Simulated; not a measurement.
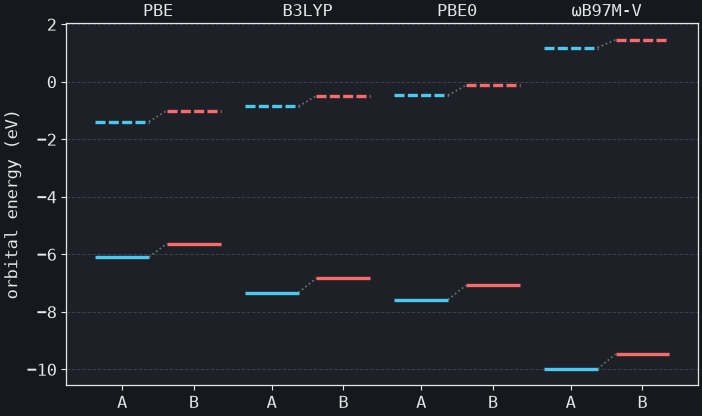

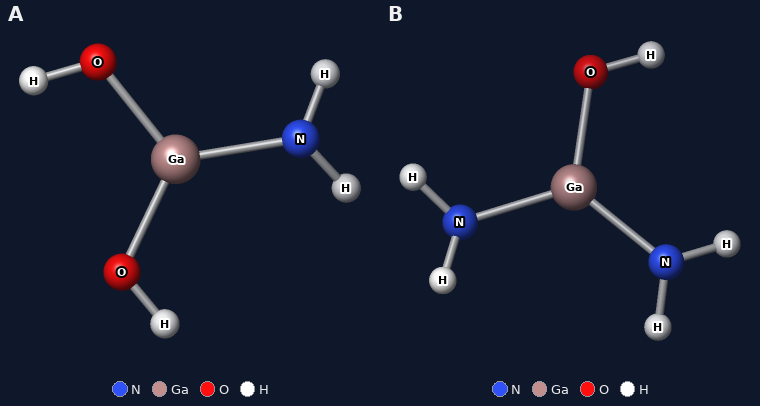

One change: A, GaNH₄O₂ (SMILES [NH2][Ga]([OH])[OH]), becomes B, GaN₂H₅O (SMILES [NH2][Ga]([NH2])[OH]). OH on Ga is replaced by NH₂. HOMO (solid) and LUMO (dashed) computed in def2-TZVPP at PBE0-D4/def2-TZVP geometries, both minima by their frequencies, gas phase. Empty levels above zero depend strongly on the basis.

### What does the change do to HOMO and LUMO?

PBE: the HOMO rises by 0.47 eV, the LUMO rises by 0.38 eV, and the separation goes from 4.71 to 4.62 eV. B3LYP: the HOMO rises by 0.50 eV, the LUMO rises by 0.36 eV, and the separation goes from 6.48 to 6.34 eV. PBE0: the HOMO rises by 0.50 eV, the LUMO rises by 0.35 eV, and the separation goes from 7.10 to 6.96 eV. ωB97M-V: the HOMO rises by 0.52 eV, the LUMO rises by 0.27 eV, and the separation goes from 11.17 to 10.93 eV.

### Do the functionals agree on the effect?

They agree on the direction for both levels; the HOMO shift lies between 0.47 and 0.52 eV and the LUMO shift between 0.27 and 0.38 eV, while the separations themselves differ by up to 6.5 eV between functionals.
